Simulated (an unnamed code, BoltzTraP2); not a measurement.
**Strain and the band edges of GaBAs2 (invented, CuAu-ordered zincblende type)**

What does a small strain do to the gap and valleys of GaBAs2 (invented, CuAu-ordered zincblende type)? The cell was relaxed beforehand at this level; its volume lies 5.1 % over that of the starting entry.

Main program and level: unnamed code; DFT PBE, scalar-relativistic, plane waves, PAW.

## 1. Starting point

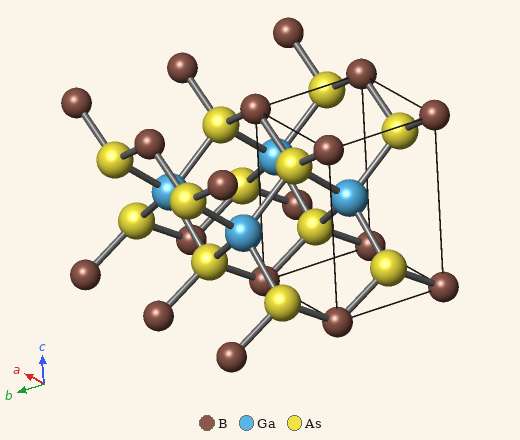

The cell as given, from a free direction (boron brown, gallium blue, arsenic yellow). 2×2×1 cells are drawn. Some periodic images of atoms are drawn too.

## 2. Tight relaxation

The runs that follow take small differences, which need a base closer to rest than an ordinary relaxation gives.

input.yaml

```yaml
crystal:
  lattice:
    - [3.687315644, 0.0, 0.0]
    - [0.0, 3.687315644, 0.0]
    - [0.0, 0.0, 5.4199892776]
  atoms:
    - { symbol: B, position: [0.0, 0.0, 0.0] }
    - { symbol: Ga, position: [0.5, 0.5, 0.5] }
    - { symbol: As, position: [0.0, 0.5, 0.2119998482] }
    - { symbol: As, position: [0.5, 0.0, 0.7880001518] }
kpoints:
  mp_grid: { grid: [10, 10, 8] }
hamiltonian:
  xc: pbe
scf:
  occupations: { method: fixed }
output:
  forces: true
  stress: true
  eigenvalues: true
relax:
  adjacent_minimum: "off"
  f_tol: 0.001
  max_steps: 60
  cell: { stress_tol: 0.01 }
```

Launch:

```
$ dft run input.yaml --threads 2 --pin off --max-ram 5120MiB --backend cpu --events-out ev --progress --plain --runs-dir out
```

Numbers of over 12 decimals in the logs are rounded to 6 here.

What it wrote:

```text
Engine: dft, x86_64-unknown-linux-gnu
Pseudopotentials: kind: paw
Pseudopotential: B, paw, valence charge 3, recommended cutoff 420 eV (normal), B.paw
Pseudopotential: Ga, paw, valence charge 13, recommended cutoff 420 eV (normal), Ga.paw
Pseudopotential: As, paw, valence charge 15, recommended cutoff 420 eV (normal), As.paw
Functional definition: PBE
  parameter kappa = 0.804
[...]
F+E_penalty+E_count = -13651.19490247 eV   max|allowed force component| = 2.769e-4 eV/Å   (the final SCF, on the basis selected at the relaxed cell)
  cell:  # Å, volume = 73.6918 Å³
    - [3.687315644, 0.0, 0.0]
    - [0.0, 3.687315644, 0.0]
    - [0.0, 0.0, 5.4199892776]
  atoms:
    - { symbol: B, position: [0.0, 0.0, 0.0] }
    - { symbol: Ga, position: [0.5, 0.5, 0.5] }
    - { symbol: As, position: [0.0, 0.5, 0.212000] }
    - { symbol: As, position: [0.5, 0.0, 0.7880001518] }
[key lines of the parts left out:]
SCF converged after 7 iterations
Free energy (F): -13651.194902 eV
Fermi energy:    9.513687 eV
P = ⅓ Tr σ = 0.0031 GPa (0.031 kbar)
```

Elapsed: 11 s, on 2 threads of Intel Xeon 6975P-C (Granite Rapids), shared host; peak memory 0.52 GiB; 22 s of CPU time.

Little changed from the start: no atom moved by 0.005 Å and no cell edge by 0.1 %.

This step gave:

* free energy: -13651.1949 eV
* pressure: 0.003115 GPa
* energy per atom: -3412.7987 eV
* volume per atom: 18.42 Å³
* VBM k: 0, 0, 0
* CBM k: -0.5, -0.5, 0
* gap on the ground-state mesh: 0.4245 eV
* direct gap on the ground-state mesh: 0.6362 eV

## 3. Effective masses

The curvature is taken from levels at small steps around each extremum, in 13 directions and at two step lengths.

input.yaml, the sections that differ from step 2:

```yaml
scf:
  occupations: { method: gaussian, width: 0.01 }
  n_extra_bands: 10
output:
  eigenvalues: true
  eigenstates:
    kpoints:
      - [-0.5, -0.5, 0.0]
      - [-0.495305164, -0.5, 0.0]
      - [-0.5, -0.495305164, 0.0]
      - [-0.5, -0.5, 0.006900945]
      - [-0.49668025, -0.49668025, 0.0]
      - [-0.49668025, -0.50331975, 0.0]
      - [-0.49668025, -0.5, 0.004879705]
      - [-0.49668025, -0.5, -0.004879705]
      [... 204 more points cut here ...]
checkpoint:
  read: start.run
  write: ck
  compress: false
  write_wavefunctions: false
  write_every: 100000
# crystal, kpoints, hamiltonian: as in step 2
# relax: removed
```

What it wrote:

```text
Warning: checkpoint.read: basis.xc_grid differs: saved 2, current 1 (points along each axis for each point of the dense box; where the key is left out runs that use forces, runs that use the stress, dielectric runs by a finite field, finite-displacement phonons, runs of phonons.displacement_patterns under a GGA or a meta-GGA, phonons by method: dfpt, dielectric runs by the response, runs on support functions, runs on [...]
[...]
--- Band table (eV; the first three rows and the last of 105) ---
  k-point 0: bands = [... 19 lower, 5.6999, 8.9102, 9.5137, 9.5137, 10.1499, 10.2235, 11.4370, 12.5199, ... 6 higher]
  k-point 1: bands = [... 19 lower, 5.7472, 8.2687, 9.2797, 9.2797, 10.2071, 10.4707, 11.8146, 12.8232, ... 6 higher]
  k-point 2: bands = [... 19 lower, 5.8747, 7.1638, 8.8019, 8.8019, 10.2166, 10.7956, 12.4033, 13.0016, ... 6 higher]
  k-point 104: bands = [... 19 lower, 4.7460, 4.9271, 5.1141, 5.1141, 13.7804, 13.7804, 14.0145, 14.0248, ... 6 higher]
[key lines of the parts left out:]
SCF converged after 3 iterations
Free energy (F): -13651.194904 eV
Fermi energy:    9.725999 eV
```

Wall time 11 s (2 threads); peak memory 0.57 GiB.

Numbers from this step:

- gap: 0.4245 eV
- least direct gap at the extrema: 0.6362 eV

Principal masses from central differences at 0.008 and 0.03 1/Å; none where several bands meet, where no mass tensor could be fitted or where the gap at the point is too small for a parabola. Band extrema:

```tsv
band	point	k1	k2	k3	valleys in the zone	degeneracy	E - E_VBM (eV)	direct gap there (eV)	m1 (m_e)	m2 (m_e)	m3 (m_e)	DOS mass of one valley (m_e)	conductivity mass (m_e)	non-parabolicity (1/eV)
conduction	M	-0.5	-0.5	0	1	1	0.4245	3.597	0.163	0.335	0.335	0.264	0.248	-
conduction	R	0	-0.5	-0.5	2	1	0.582	1.336	0.153	0.217	0.463	0.249	0.225	-
conduction	Γ	0	0	0	1	1	0.6362	0.6362	0.118	0.118	0.146	0.127	0.126	3.5
valence	Γ	0	0	0	1	2	0	0.6362	-	-	-	-	-	-
```

The refined gap is 0.424 eV, within a few meV of the value on the ground-state mesh.

## 4. Strained cell: uniform, +0.5 %

Uniform scaling of the cell gives the volume potentials and the stiffness against it.

The cell differs from the one that the last finished run ended in (a 3.687 → 3.706 Å, b 3.687 → 3.706 Å, c 5.420 → 5.447 Å).

input.yaml

```yaml
crystal:
  lattice:
    - [3.7057522222, 0.0, 0.0]
    - [0.0, 3.7057522222, 0.0]
    - [0.0, 0.0, 5.447089224]
  atoms:
    - { symbol: B, position: [0.0, 0.0, 0.0] }
    - { symbol: Ga, position: [0.5, 0.5, 0.5] }
    - { symbol: As, position: [0.0, 0.5, 0.2119998482] }
    - { symbol: As, position: [0.5, 0.0, 0.7880001518] }
kpoints:
  mp_grid: { grid: [8, 8, 6] }
hamiltonian:
  xc: pbe
scf:
  occupations: { method: gaussian, width: 0.01 }
  n_extra_bands: 8
output:
  forces: true
  stress: true
  eigenvalues: true
  eigenstates:
    kpoints:
      - [0.5, 0.5, 0.0]
      - [0.0, 0.5, 0.5]
      - [0.5, 0.0, 0.5]
      - [0.0, 0.0, 0.0]
      - [0.0, 0.0, 0.0]
  write_potential: true
  volumetric_format: npy
relax:
  adjacent_minimum: "off"
  f_tol: 0.002
  max_steps: 30
```

What it wrote:

```text
[...]
k-point 59: bands = [... 19 lower, 4.6178, 4.7870, 4.9748, 4.9748, 13.5326, 13.5326, 13.7320, 13.8011, ... 4 higher]
--- Relaxed structure (3 steps of the walk, 3 accepted, 0 SCFs on fresh bases) ---
  F+E_penalty+E_count = -13651.18744263 eV   max|allowed force component| = 6.895e-6 eV/Å
  atoms:
    - { symbol: B, position: [0, 0.0, 0] }
    - { symbol: Ga, position: [0.5, 0.5, 0.500000] }
    - { symbol: As, position: [0, 0.5, 0.212192] }
    - { symbol: As, position: [0.5, 0.0, 0.787808] }
[key lines of the parts left out:]
SCF converged after 3 iterations
Free energy (F): -13651.187443 eV
Fermi energy:    9.515715 eV
P = ⅓ Tr σ = -1.2645 GPa (-12.645 kbar)
```

The job ended after 8.8 s (2 threads; peak memory 0.47 GiB).

No atom moved by 0.005 Å in the relaxation.

From the run's Fermi level; bands 1 to 23 are filled. Levels at the listed points:

```tsv
k1	k2	k3	band 21 (eV)	band 22 (eV)	band 23 (eV)	band 24 (eV)	band 25 (eV)	band 26 (eV)
0.5	0.5	0	-3.841	-3.841	-3.339	0.2236	0.7694	0.7694
0	0.5	0.5	-2.099	-2.079	-0.9645	0.3223	0.8258	3.064
0.5	0	0.5	-2.099	-2.079	-0.9645	0.3223	0.8258	3.064
0	0	0	-0.8149	-0.2238	-0.2238	0.3652	0.5127	1.639
0	0	0	-0.8149	-0.2238	-0.2238	0.3652	0.5127	1.639
```

The pressure is -1.26 GPa.

## 5. Strained cell: uniform, -0.5 %

The opposite sign, so that central differences cancel the even orders.

The cell differs from the one that the last finished run ended in (a 3.706 → 3.669 Å, b 3.706 → 3.669 Å, c 5.447 → 5.393 Å).

input.yaml: that of step 4 with these lines changed.

```diff
@@ -2,5 +2,5 @@
   lattice:
-    - [3.7057522222, 0.0, 0.0]
-    - [0.0, 3.7057522222, 0.0]
-    - [0.0, 0.0, 5.447089224]
+    - [3.6688790658, 0.0, 0.0]
+    - [0.0, 3.6688790658, 0.0]
+    - [0.0, 0.0, 5.3928893312]
   atoms:
```

What it wrote:

```text
[...]
Crystal: 4 atoms, lattice volume = 72.592 Å³
Basis set: ecut = 420 eV, 1427 PW (Γ), exchange–correlation on 50×50×80 points (8 copies of the dense FFT grid, shifted against one another)
Bands: 31, of which v1, the nominal top of the filled ones, is band 23 counted from 1 (22 counted from 0)
Symmetry: 8 space group operations
[...]
--- Relaxed structure (3 steps of the walk, 3 accepted, 0 SCFs on fresh bases) ---
  F+E_penalty+E_count = -13651.18731685 eV   max|allowed force component| = 1.652e-5 eV/Å
  atoms:
    - { symbol: B, position: [0, 0.0, 0] }
    - { symbol: Ga, position: [0.500000, 0.500000, 0.500000] }
    - { symbol: As, position: [0, 0.500000, 0.211848] }
    - { symbol: As, position: [0.500000, 0.0, 0.788152] }
[key lines of the parts left out:]
SCF converged after 3 iterations
Free energy (F): -13651.187317 eV
Fermi energy:    9.941657 eV
P = ⅓ Tr σ = 1.3516 GPa (13.516 kbar)
```

Elapsed: 8.8 s, on 2 threads; peak memory 0.48 GiB; 17 s of CPU time.

No atom moved by 0.005 Å in the relaxation.

From the run's Fermi level; bands 1 to 23 are filled. Levels at the listed points:

```tsv
k1	k2	k3	band 21 (eV)	band 22 (eV)	band 23 (eV)	band 24 (eV)	band 25 (eV)	band 26 (eV)
0.5	0.5	0	-3.948	-3.948	-3.432	0.2008	0.7293	0.7293
0	0.5	0.5	-2.145	-2.123	-0.9694	0.4175	0.9558	3.07
0.5	0	0.5	-2.145	-2.123	-0.9694	0.4175	0.9558	3.07
0	0	0	-0.8168	-0.2009	-0.2009	0.4743	0.4816	1.793
0	0	0	-0.8168	-0.2009	-0.2009	0.4743	0.4816	1.793
```

The pressure is 1.35 GPa.

## 6. Strained cell: along x, +0.5 %

A stretch along x gives the potentials and stresses for that axis.

The cell differs from the one that the last finished run ended in (a 3.669 → 3.706 Å, b 3.669 → 3.687 Å, c 5.393 → 5.420 Å).

input.yaml: that of step 5 with these lines changed.

```diff
@@ -2,5 +2,5 @@
   lattice:
-    - [3.6688790658, 0.0, 0.0]
-    - [0.0, 3.6688790658, 0.0]
-    - [0.0, 0.0, 5.3928893312]
+    - [3.7057522222, 0.0, 0.0]
+    - [0.0, 3.687315644, 0.0]
+    - [0.0, 0.0, 5.4199892776]
   atoms:
```

What it wrote:

```text
[...]
Crystal: 4 atoms, lattice volume = 74.060 Å³
Basis set: ecut = 420 eV, 1451 PW (Γ), exchange–correlation on 50×50×80 points (8 copies of the dense FFT grid, shifted against one another)
Bands: 31, of which v1, the nominal top of the filled ones, is band 23 counted from 1 (22 counted from 0)
Symmetry: 4 space group operations
[...]
--- Relaxed structure (3 steps of the walk, 3 accepted, 0 SCFs on fresh bases) ---
  F+E_penalty+E_count = -13651.19092521 eV   max|allowed force component| = 1.174e-3 eV/Å
  atoms:
    - { symbol: B, position: [0.0, 0, -3.103594672118539e-5] }
    - { symbol: Ga, position: [0.5, 0.500000, 0.499590] }
    - { symbol: As, position: [0.0, 0.500000, 0.212323] }
    - { symbol: As, position: [0.5, 0, 0.788117] }
[key lines of the parts left out:]
SCF converged after 4 iterations
Free energy (F): -13651.190925 eV
Fermi energy:    9.668331 eV
P = ⅓ Tr σ = -0.4223 GPa (-4.223 kbar)
```

Elapsed: 14 s, on 2 threads; peak memory 0.54 GiB; 27 s of CPU time.

No atom moved by 0.005 Å in the relaxation.

From the run's Fermi level; bands 1 to 23 are filled. Levels at the listed points:

```tsv
k1	k2	k3	band 21 (eV)	band 22 (eV)	band 23 (eV)	band 24 (eV)	band 25 (eV)	band 26 (eV)
0.5	0.5	0	-3.89	-3.879	-3.377	0.2135	0.7364	0.7647
0	0.5	0.5	-2.12	-2.105	-1.022	0.3074	0.8563	3.065
0.5	0	0.5	-2.109	-2.085	-0.9629	0.3666	0.8792	3.065
0	0	0	-0.8188	-0.2596	-0.2135	0.3751	0.4891	1.667
0	0	0	-0.8188	-0.2596	-0.2135	0.3751	0.4891	1.667
```

## 7. Strained cell: along x, -0.5 %

The same strain reversed: the difference of the two runs gives the linear term.

The cell differs from the one that the last finished run ended in (a 3.706 → 3.669 Å).

input.yaml: that of step 6 with these lines changed.

```diff
@@ -2,3 +2,3 @@
   lattice:
-    - [3.7057522222, 0.0, 0.0]
+    - [3.6688790658, 0.0, 0.0]
     - [0.0, 3.687315644, 0.0]
```

What it wrote:

```text
[...]
Crystal: 4 atoms, lattice volume = 73.323 Å³
Basis set: ecut = 420 eV, 1439 PW (Γ), exchange–correlation on 50×50×80 points (8 copies of the dense FFT grid, shifted against one another)
Bands: 31, of which v1, the nominal top of the filled ones, is band 23 counted from 1 (22 counted from 0)
Symmetry: 4 space group operations
[...]
--- Relaxed structure (3 steps of the walk, 3 accepted, 0 SCFs on fresh bases) ---
  F+E_penalty+E_count = -13651.19082714 eV   max|allowed force component| = 1.319e-3 eV/Å
  atoms:
    - { symbol: B, position: [0.0, 0.0, 5.066011067194886e-5] }
    - { symbol: Ga, position: [0.5, 0.5, 0.500408] }
    - { symbol: As, position: [0.0, 0.5, 0.211710] }
    - { symbol: As, position: [0.5, 0.0, 0.787832] }
[key lines of the parts left out:]
SCF converged after 4 iterations
Free energy (F): -13651.190827 eV
Fermi energy:    9.809415 eV
P = ⅓ Tr σ = 0.4286 GPa (4.286 kbar)
```

It took 14 s on 2 threads; peak memory 0.54 GiB; 27 s of CPU time.

No atom moved by 0.005 Å in the relaxation.

From the run's Fermi level; bands 1 to 23 are filled. Levels at the listed points:

```tsv
k1	k2	k3	band 21 (eV)	band 22 (eV)	band 23 (eV)	band 24 (eV)	band 25 (eV)	band 26 (eV)
0.5	0.5	0	-3.933	-3.922	-3.417	0.1877	0.7107	0.7387
0	0.5	0.5	-2.148	-2.121	-0.9343	0.4077	0.8988	3.047
0.5	0	0.5	-2.158	-2.14	-0.9948	0.3482	0.8768	3.045
0	0	0	-0.8382	-0.2361	-0.1877	0.423	0.5083	1.728
0	0	0	-0.8382	-0.2361	-0.1877	0.423	0.5083	1.728
```

## 8. Strained cell: along z, +0.5 %

A stretch along z gives the potentials and stresses for that axis.

The cell differs from the one that the last finished run ended in (a 3.669 → 3.687 Å, c 5.420 → 5.447 Å).

input.yaml: that of step 7 with these lines changed.

```diff
@@ -2,5 +2,5 @@
   lattice:
-    - [3.6688790658, 0.0, 0.0]
+    - [3.687315644, 0.0, 0.0]
     - [0.0, 3.687315644, 0.0]
-    - [0.0, 0.0, 5.4199892776]
+    - [0.0, 0.0, 5.447089224]
   atoms:
```

What it wrote:

```text
[...]
Crystal: 4 atoms, lattice volume = 74.060 Å³
Basis set: ecut = 420 eV, 1443 PW (Γ), exchange–correlation on 50×50×80 points (8 copies of the dense FFT grid, shifted against one another)
Bands: 31, of which v1, the nominal top of the filled ones, is band 23 counted from 1 (22 counted from 0)
Symmetry: 8 space group operations
[...]
k-point 59: bands = [... 19 lower, 4.7091, 4.8751, 5.0707, 5.0707, 13.6577, 13.6577, 13.8780, 13.9149, ... 4 higher]
--- Relaxed structure (2 steps of the walk, 2 accepted, 0 SCFs on fresh bases) ---
  F+E_penalty+E_count = -13651.19083951 eV   max|allowed force component| = 1.144e-3 eV/Å
  atoms:
    - { symbol: B, position: [0.0, 0.0, 0.0] }
    - { symbol: Ga, position: [0.5, 0.5, 0.5] }
    - { symbol: As, position: [0.0, 0.5, 0.2119998482] }
    - { symbol: As, position: [0.5, 0.0, 0.7880001518] }
[key lines of the parts left out:]
SCF converged after 4 iterations
Free energy (F): -13651.190840 eV
Fermi energy:    9.654366 eV
P = ⅓ Tr σ = -0.4542 GPa (-4.542 kbar)
```

Wall time 6.2 s (2 threads); peak memory 0.48 GiB.

From the run's Fermi level; bands 1 to 23 are filled. Levels at the listed points:

```tsv
k1	k2	k3	band 21 (eV)	band 22 (eV)	band 23 (eV)	band 24 (eV)	band 25 (eV)	band 26 (eV)
0.5	0.5	0	-3.882	-3.882	-3.378	0.1982	0.7447	0.7447
0	0.5	0.5	-2.135	-2.113	-0.9355	0.363	0.8455	3.047
0.5	0	0.5	-2.135	-2.113	-0.9355	0.363	0.8455	3.047
0	0	0	-0.8341	-0.1984	-0.1984	0.4227	0.5262	1.698
0	0	0	-0.8341	-0.1984	-0.1984	0.4227	0.5262	1.698
```

(Part 1 of 2 ends here.)

[Launcher and loader lines and one remark on files are left out of these logs.]

[Logs are printed without paths, hosts, clocks, repeated set-up lines and the standing remarks that a program may print on its own settings, such as how far it seeks lower states.]

[Hosts, paths, dates, database ids (printed as entryN), source tags and the programs' standing remarks are cut or masked in the printed files.]
